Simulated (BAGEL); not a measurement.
**RI-MP2/def2-SVP (density fitting with qzvpp-jkfit) run of C3H3FO (SMILES C=CC(=O)F)**

Aim: the energy change on altering one bond length of C3H3FO at RI-MP2/def2-SVP (density fitting with qzvpp-jkfit), from 2 runs. 

The calculation is run with BAGEL 1.2.2.

2 further runs of the same task are left out: 2 set aside as unsound or not needed. Runs told in other sessions of the task aren't counted.

### Step 1. The system as given

C3H3FO: 8 atoms, total charge 0, spin state singlet. As SMILES, `C=CC(=O)F`. The shape is that of a GFN2-xTB optimisation. This is one conformer, not always the lowest.

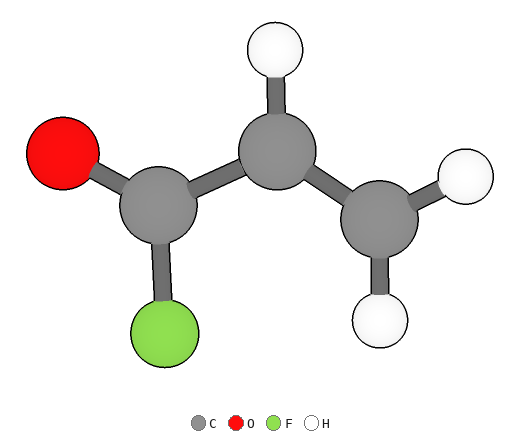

Viewed from a chosen angle; carbon grey, oxygen red, fluorine green, hydrogen white.

### Step 2. The energy at RI-MP2/def2-SVP (density fitting with qzvpp-jkfit)

Contents of calc.json:

```json
{ "bagel": [

{
  "title": "molecule",
  "basis": "svp",
  "df_basis": "qzvpp-jkfit",
  "angstrom": true,
  "geometry": [
    { "atom": "C", "xyz": [      -0.777660,       0.835380,       0.434810 ] },
    { "atom": "C", "xyz": [      -0.286490,      -0.385060,       0.253240 ] },
    { "atom": "C", "xyz": [       0.904670,      -0.663360,      -0.547350 ] },
    { "atom": "O", "xyz": [       1.416800,      -1.704690,      -0.779260 ] },
    { "atom": "F", "xyz": [       1.453160,       0.474260,      -1.072030 ] },
    { "atom": "H", "xyz": [      -1.658160,       1.006080,       1.030340 ] },
    { "atom": "H", "xyz": [      -0.313040,       1.702010,      -0.007310 ] },
    { "atom": "H", "xyz": [      -0.739260,      -1.264630,       0.687570 ] }
  ]
},

{
  "title": "hf"
},

{
  "title": "mp2",
  "ncore": 5
}

]}
```

The run is started by

```
$ BAGEL_NUM_THREADS=1 BAGEL calc.json > calc.out
```

Standard output:

```text
* using 1 threads per process

  ===============================================================
  ===============================================================

  *** Geometry ***

  { "atom" : "C", "xyz" : [     -1.469564,      1.578639,      0.821672 ] },
  { "atom" : "C", "xyz" : [     -0.541388,     -0.727658,      0.478554 ] },
  { "atom" : "C", "xyz" : [      1.709579,     -1.253569,     -1.034342 ] },
  { "atom" : "O", "xyz" : [      2.677364,     -3.221397,     -1.472588 ] },
  { "atom" : "F", "xyz" : [      2.746074,      0.896222,     -2.025843 ] },
  { "atom" : "H", "xyz" : [     -3.133468,      1.901216,      1.947060 ] },
  { "atom" : "H", "xyz" : [     -0.591560,      3.216333,     -0.013814 ] },
  { "atom" : "H", "xyz" : [     -1.396999,     -2.389804,      1.299319 ] },

  Number of auxiliary basis functions:      433

  Since a DF basis is specified, we compute 2- and 3-index integrals:
    o Being stored without compression. Storage requirement is 0.025 GB

  Number of basis functions:       85
  Number of electrons      :       38

    * METHOD: MOLECULE                             0.18

  *** RHF ***

  === Nuclear Repulsion ===
   161.1561537749

      * DIIS with orbital gradients will be used.

  === RHF iteration (svp) ===
      0       -289.19064457          0.01981371           0.05
      1       -289.32953907          0.01378321           0.05
      2       -289.41222679          0.00198189           0.06
      3       -289.41467413          0.00083173           0.05
      4       -289.41513141          0.00021981           0.06
      5       -289.41519370          0.00012067           0.05
      6       -289.41521415          0.00005317           0.06
      7       -289.41521937          0.00001440           0.06
      8       -289.41521953          0.00000593           0.05
      9       -289.41521955          0.00000278           0.06
     10       -289.41521956          0.00000132           0.05
     11       -289.41521956          0.00000039           0.06
     12       -289.41521956          0.00000020           0.05
     13       -289.41521956          0.00000009           0.06
     14       -289.41521956          0.00000003           0.06
     15       -289.41521956          0.00000001           0.05
     16       -289.41521956          0.00000001           0.06
    * SCF iteration converged.

    * Permanent dipole moment:
           (    1.173402,    -0.743857,    -0.728258) a.u.

    * METHOD: HF                                   1.06

  *** RHF ***

  === Nuclear Repulsion ===
   161.1561537749

      * DIIS with orbital gradients will be used.

  === RHF iteration (svp) ===
      0       -289.41521956          0.00000000           0.06
    * SCF iteration converged.

    * Permanent dipole moment:
           (    1.173402,    -0.743857,    -0.728258) a.u.

  === DF-MP2 calculation ===

    * freezing 5 orbitals
    * 3-index integral transformation done
    * assembly done

      MP2 correlation energy:   -0.7494775008      0.05

      MP2 total energy:       -290.1646970602

    * METHOD: MP2                                  0.17

  ===============================================================
```

Wall time 1.6 s (1 thread of Arm Neoverse V2, shared host); peak memory 0.1 GiB.

### Step 3. The distorted shape

Contents of job.json:

```json
{ "bagel" : [

{
  "title" : "molecule",
  "basis" : "svp",
  "df_basis" : "qzvpp-jkfit",
  "angstrom" : true,
  "geometry" : [
    { "atom" : "C", "xyz" : [   -0.859921,    0.664763,    0.513500 ] },
    { "atom" : "C", "xyz" : [   -0.368751,   -0.555677,    0.331930 ] },
    { "atom" : "C", "xyz" : [    0.822409,   -0.833977,   -0.468660 ] },
    { "atom" : "O", "xyz" : [    1.334539,   -1.875307,   -0.700570 ] },
    { "atom" : "F", "xyz" : [    1.453160,    0.474260,   -1.072030 ] },
    { "atom" : "H", "xyz" : [   -1.740421,    0.835463,    1.109030 ] },
    { "atom" : "H", "xyz" : [   -0.395301,    1.531393,    0.071380 ] },
    { "atom" : "H", "xyz" : [   -0.821521,   -1.435247,    0.766260 ] }
  ]
},
{
  "title" : "hf"
},
{
  "title" : "mp2",
  "ncore" : 5
}

]}
```

The run is started by

```
$ BAGEL_NUM_THREADS=1 BAGEL job.json > job.out
```

Standard output:

```text
* using 1 threads per process

  ===============================================================
  ===============================================================

  *** Geometry ***

  { "atom" : "C", "xyz" : [     -1.625015,      1.256220,      0.970374 ] },
  { "atom" : "C", "xyz" : [     -0.696838,     -1.050077,      0.627257 ] },
  { "atom" : "C", "xyz" : [      1.554128,     -1.575988,     -0.885639 ] },
  { "atom" : "O", "xyz" : [      2.521913,     -3.543817,     -1.323885 ] },
  { "atom" : "F", "xyz" : [      2.746074,      0.896222,     -2.025843 ] },
  { "atom" : "H", "xyz" : [     -3.288919,      1.578796,      2.095763 ] },
  { "atom" : "H", "xyz" : [     -0.747011,      2.893913,      0.134889 ] },
  { "atom" : "H", "xyz" : [     -1.552450,     -2.712224,      1.448022 ] },

  Number of auxiliary basis functions:      433

  Since a DF basis is specified, we compute 2- and 3-index integrals:
    o Being stored without compression. Storage requirement is 0.025 GB

  Number of basis functions:       85
  Number of electrons      :       38

    * METHOD: MOLECULE                             0.18

  *** RHF ***

  === Nuclear Repulsion ===
   155.8031996674

      * DIIS with orbital gradients will be used.

  === RHF iteration (svp) ===
      0       -289.13562744          0.02085898           0.06
      1       -289.27210781          0.01565049           0.06
      2       -289.38229270          0.00202617           0.05
      3       -289.38507498          0.00079099           0.06
      4       -289.38555280          0.00027091           0.05
      5       -289.38564877          0.00014933           0.06
      6       -289.38568596          0.00007087           0.05
      7       -289.38569660          0.00002010           0.06
      8       -289.38569693          0.00000862           0.05
      9       -289.38569698          0.00000450           0.06
     10       -289.38569700          0.00000214           0.06
     11       -289.38569701          0.00000069           0.05
     12       -289.38569701          0.00000037           0.06
     13       -289.38569701          0.00000015           0.05
     14       -289.38569701          0.00000006           0.06
     15       -289.38569701          0.00000003           0.05
     16       -289.38569701          0.00000002           0.06
     17       -289.38569701          0.00000001           0.05
    * SCF iteration converged.

    * Permanent dipole moment:
           (    1.405296,    -0.406317,    -0.931636) a.u.

    * METHOD: HF                                   1.13

  *** RHF ***

  === Nuclear Repulsion ===
   155.8031996674

      * DIIS with orbital gradients will be used.

  === RHF iteration (svp) ===
      0       -289.38569701          0.00000000           0.05
    * SCF iteration converged.

    * Permanent dipole moment:
           (    1.405296,    -0.406317,    -0.931636) a.u.

  === DF-MP2 calculation ===

    * freezing 5 orbitals
    * 3-index integral transformation done
    * assembly done

      MP2 correlation energy:   -0.7617004659      0.05

      MP2 total energy:       -290.1473974737

    * METHOD: MP2                                  0.17

  ===============================================================
```

It took 1.6 s on 1 thread of Arm Neoverse V2, shared host; peak memory 0.11 GiB.

### Step 4. What came out

Level: RI-MP2/def2-SVP (density fitting with qzvpp-jkfit), 5 core orbitals frozen.

| quantity | value |
| --- | --- |
| first shape: total energy | -290.16470 Eh |
| first shape: correlation energy (5 core orbitals frozen) | -749.5 mEh |
| distorted shape: total energy | -290.14740 Eh |
| distorted shape: correlation energy (5 core orbitals frozen) | -761.7 mEh |
| energy change with the C3–F5 bond stretched from 1.368 to 1.573 Å | 0.471 eV |

**Reading.** With the C3–F5 bond stretched from 1.368 to 1.573 Å the energy rises by 0.47 eV (45.4 kJ/mol). The first shape isn't relaxed at this level, so the change isn't measured from a minimum.
